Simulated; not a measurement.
## Single-point calculation of Ca2Ga

- system: Ca2Ga (P4/nmm, 6 atoms in the cell)
- method: DFT PBE, scalar-relativistic, plane waves, PAW, no spin polarisation

The structure was made by swapping elements on the sites of another compound; it need not be a known phase. It belongs to a series of runs on one base structure; here: the structure that the rattled cuprite type (Pn-3m, No. 224) fell into. Figures and captions count atoms from 1; the log counts them from 0 in places.

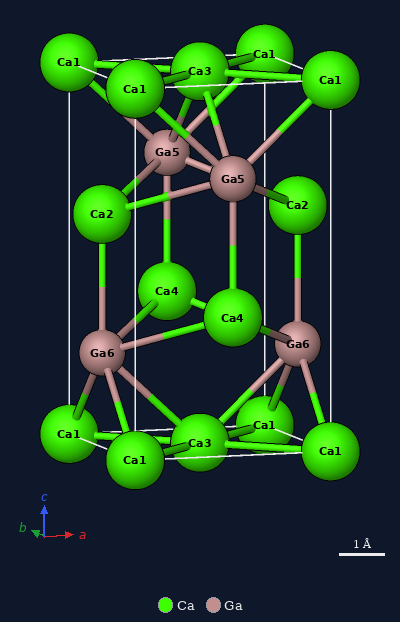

The structure as given in the input (ball-and-stick view of the cell of the calculation, seen slightly off an axis; atoms are numbered from 1 in the order of the input).

**Input file**
```yaml
crystal:
  lattice:
    - [4.671496937, 0.0, 0.0]
    - [0.0, 4.671496937, 0.0]
    - [0.0, 0.0, 8.4890654941]
  atoms:
    - { symbol: Ca, position: [0.0, 0.0, 0.0] }
    - { symbol: Ca, position: [0.0, 0.5, 0.6275352506] }
    - { symbol: Ca, position: [0.5, 0.5, 0.0] }
    - { symbol: Ca, position: [0.5, 0.0, 0.3724647494] }
    - { symbol: Ga, position: [0.5, 0.0, 0.7458603309] }
    - { symbol: Ga, position: [0.0, 0.5, 0.2541396691] }
basis:
  ecutwfc: 420
kpoints:
  mp_grid: { grid: [4, 4, 2] }
hamiltonian:
  xc: pbe
scf:
  occupations: { method: gaussian, width: 0.1 }
  lower_state_search: "off"
output:
  forces: true
  stress: true
  eigenvalues: true
```

Command:
```bash
dft run input.yaml --threads 1 --pin off --max-ram 2560MiB --backend cpu --events-out ev --progress --plain --runs-dir out
```

**The program's output**
```
Engine: dft, x86_64-unknown-linux-gnu
Pseudopotentials: kind: paw
Pseudopotential: Ca, paw, valence charge 10, recommended cutoff 420 eV (normal), Ca.paw
Pseudopotential: Ga, paw, valence charge 13, recommended cutoff 420 eV (normal), Ga.paw
Functional definition: PBE
  parameter kappa = 0.804
  parameter beta = 0.06672455060314922
  exchange = pbe_x(kappa = kappa, mu = beta*pi^2/3)
  correlation = pbe_c(beta = beta)
Crystal: 6 atoms, lattice volume = 185.256 Å³
Basis set: ecut = 420 eV, 3629 PW (Γ), exchange–correlation on 64×64×120 points (8 copies of the dense FFT grid, shifted against one another)
Bands: 40, of which v1, the nominal top of the filled ones, is band 33 counted from 1 (32 counted from 0)
Symmetry: 16 space group operations
Space group: P4/nmm (ITA 129), of the structure as read, at distance tolerance 5.7e-5 Å
k-points: 12 of 32
Non-local potential: Ca, projectors of the file, l = 0: 3, l = 1: 2, l = 2: 2
Non-local potential: Ga, projectors of the file, l = 0: 2, l = 1: 2, l = 2: 3, l = 3: 1
PAW form: soft (Blöchl's): semilocal exchange-correlation on the pseudo side does not see the compensation charge
PAW one-centre angular grid: Ca, 110 points (default); XC on 64 Gauss nodes
PAW one-centre angular grid: Ga, 590 points (default); XC on 64 Gauss nodes
Initial density: superposition of atomic densities (neutral atoms: chi_scale 0, normalization atom), corrected by the library's trained network
Initial wavefunctions: pseudopotential atomic-orbital guess
Functional: x = pbe(κ = 0.804, μ = 0.2195149727645171), c = pbe(β = 0.06672455060314922)
SCF iter   1: F=—  HF=-14835.172042 eV  |F-HF|=—  |Δ(HF+E_count)|=         —  Δρ=2.44e-3  dr2=5.23e-2  ethr=1.77e-3  ⟨swp⟩=9.7  Hψ=2231  notcnv=0
preconditioner: auto → Kerker (q_TF=auto, 2.297 Å⁻¹)  [metal: Δε(μ)=0.025 eV  Ē_g=10.702 eV  σ=0.100 eV  W_gap=0.14  n_scr=38 (ndim 8)  ℏωp=15.9 eV  f_vac=0.000  D(μ)=3.01/eV (n_scr^D=16)]
SCF iter   2: F=—  HF=-14835.169737 eV  |F-HF|=—  |Δ(HF+E_count)|=   2.31e-3  Δρ=1.23e-3  dr2=8.84e-3  ethr=7.93e-5  ⟨swp⟩=1.8  Hψ=600  notcnv=0
SCF iter   3: F=—  HF=-14835.168724 eV  |F-HF|=—  |Δ(HF+E_count)|=   1.01e-3  Δρ=5.51e-4  dr2=1.04e-3  ethr=1.34e-5  ⟨swp⟩=2.6  Hψ=623  notcnv=0
SCF iter   4: F=—  HF=-14835.168578 eV  |F-HF|=—  |Δ(HF+E_count)|=   1.46e-4  Δρ=2.27e-4  dr2=1.42e-4  ethr=1.57e-6  ⟨swp⟩=2.0  Hψ=670  notcnv=0
SCF iter   5: F=—  HF=-14835.168548 eV  |F-HF|=—  |Δ(HF+E_count)|=   3.06e-5  Δρ=8.33e-5  dr2=3.01e-5  ethr=2.15e-7  ⟨swp⟩=2.0  Hψ=668  notcnv=0
SCF iter   6: F=—  HF=-14835.168434 eV  |F-HF|=—  |Δ(HF+E_count)|=   1.14e-4  Δρ=1.99e-5  dr2=1.55e-6  ethr=4.55e-8  ⟨swp⟩=2.0  Hψ=545  notcnv=0
SCF iter   7: F=—  HF=-14835.168434 eV  |F-HF|=—  |Δ(HF+E_count)|=   8.52e-8  Δρ=6.52e-6  dr2=2.29e-7  ethr=2.34e-9  ⟨swp⟩=2.0  Hψ=670  notcnv=0
SCF iter   8: F=-14835.168434 eV  HF=-14835.168434 eV  |F-HF|=7.60e-9  |Δ(HF+E_count)|=   8.77e-9  Δρ=1.59e-6  dr2=1.47e-8  ethr=1.52e-10  ⟨swp⟩=8.5  Hψ=1829  notcnv=0
SCF 1 converged in 8 iterations: F = -14835.168434 eV  dr2 = 1.47e-8
  greatest PAW one-centre occupation: 0.996 electrons in one spin orbital (limit 2), on the Ca atom at site 2 (counted from 0), in its partial waves of l = 0
```

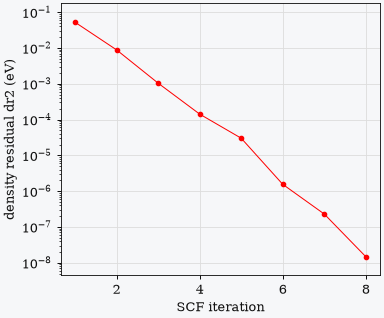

Convergence of the self-consistent field: density residual dr2 against the SCF iteration. The residual falls at every step.

```
SCF converged after 8 iterations
Free energy (F): -14835.168434 eV
Harris-Foulkes:  -14835.168434 eV  (|F-HF|=7.60e-9)
Internal energy: -14835.152929 eV  (E = F + TS)
E sigma→0 (E₀):  -14835.160682 eV
Entropy (-TS):   -0.015505 eV (-2.584 meV/atom)
Fermi energy:    6.384945 eV
--- Per-component energies (eV) ---
  E_band       = -770.348090
  E_kinetic    = 1337.411131
  E_local      = -7507.386449  (includes V_loc(G=0)·N_el)
  E_nonlocal   = 1097.705100
  E_hartree    = 3084.143771
  E_xc         = -684.869030
  E_vxc        = -797.331668  (∫ρ·V_xc dr)
  E_paw        = -7404.078309  (= ΣΔE_a)
  E_vpaw       = -1069.031926  (= ΣTr[D̂ρ^β])
  E_aug_tail   = -0.000257  (compensation charges beyond the density's cutoff)
  E_ewald      = -4758.078887
  E_smearing   = -0.015505  (= −TS)
  E_closure    = 0.000000  (closes the sum)
  Σ components = -14835.168434   (vs F -14835.168434, Δ=0.00e0)
--- Forces (eV/Å), atoms counted from 1 ---
  atom   1  Ca     0.00000000     0.00000000     0.00000000
  atom   2  Ca    -0.00000000     0.00000000     0.01646574
  atom   3  Ca    -0.00000000     0.00000000    -0.00000000
  atom   4  Ca     0.00000000     0.00000000    -0.01646574
  atom   5  Ga    -0.00000000     0.00000000     0.01151078
  atom   6  Ga     0.00000000     0.00000000    -0.01151078
  max |Σ_I F_I| component: 0.00e0 eV/Å
--- Stress (GPa, compression-positive) ---
        0.054877       0.000000       0.000000
        0.000000       0.054877       0.000000
        0.000000       0.000000      -0.087815
  P = ⅓ Tr σ = 0.0073 GPa (0.073 kbar)
--- Band table (eV; the first three rows and the last of 12) ---
  k-point 0: bands = ["-35.3659", "-35.3580", "-34.9787", "-34.9018", "-16.3734", "-16.3597", "-16.3597", "-16.3498", "-16.3217", "-16.3217", "-16.1704", "-16.1704", "-15.9673", "-15.8786", "-15.8440", "-15.8440", "-7.8448", "-7.8446", "-7.8442", "-7.8416", "-7.8083", "-7.8083", "-7.8071", "-7.8071", "-7.7944", "-7.7930", "-0.1783", "0.7327", "3.6603", "5.5511", "6.4413", "6.4413", "6.5766", "7.0935", "7.2079", "7.2079", "7.2986", "7.6432", "8.6486", "8.6754"]
  k-point 1: bands = ["-35.3658", "-35.3581", "-34.9787", "-34.9018", "-16.3779", "-16.3588", "-16.3588", "-16.3444", "-16.3229", "-16.3229", "-16.1701", "-16.1701", "-15.9683", "-15.8786", "-15.8440", "-15.8440", "-7.8445", "-7.8445", "-7.8442", "-7.8419", "-7.8087", "-7.8087", "-7.8067", "-7.8067", "-7.7942", "-7.7930", "0.1484", "0.2831", "4.3124", "4.6743", "6.4446", "6.5240", "6.5240", "7.1036", "7.1036", "7.3104", "7.6562", "7.9896", "8.1143", "8.6123"]
  k-point 2: bands = ["-35.3645", "-35.3590", "-34.9674", "-34.9130", "-16.3757", "-16.3740", "-16.3536", "-16.3383", "-16.3268", "-16.3263", "-16.1296", "-16.1238", "-15.9542", "-15.8997", "-15.8930", "-15.8911", "-7.8448", "-7.8443", "-7.8422", "-7.8401", "-7.8089", "-7.8082", "-7.8081", "-7.8074", "-7.7931", "-7.7921", "0.1617", "0.8765", "4.1232", "4.9875", "5.1121", "5.9526", "6.5378", "6.8768", "7.0522", "7.8549", "7.8925", "7.9814", "8.4462", "8.5333"]
  k-point 11: bands = ["-35.3613", "-35.3613", "-34.9396", "-34.9396", "-16.3760", "-16.3760", "-16.3625", "-16.3625", "-16.3249", "-16.3249", "-16.2231", "-16.2231", "-15.9215", "-15.9215", "-15.8095", "-15.8095", "-7.8470", "-7.8470", "-7.8355", "-7.8355", "-7.8100", "-7.8100", "-7.8078", "-7.8078", "-7.7898", "-7.7898", "1.1815", "1.1815", "4.7015", "4.7015", "5.3641", "5.3641", "5.6497", "5.6497", "6.6842", "6.6842", "7.6835", "7.6835", "7.8916", "7.8916"]
```

**Summary**

| quantity | value |
| --- | --- |
| outcome | converged |
| space group (tolerance 0.01 Å) | P4/nmm (129) |
| electrons treated | 66 |
| free energy | −14835.1684 eV |
| Fermi energy | 6.385 eV |
| gap on the k-point mesh | none (metallic) |
| pressure | 0.01 GPa |
| largest force (length of the vector) | 0.016 eV/Å |
| hardware | 1 thread of Intel Xeon @ 2.80GHz (Skylake/Cascade Lake), 24 GiB of memory available, shared host |
| wall time | 5.4 s |
| peak memory | 0.47 GiB |
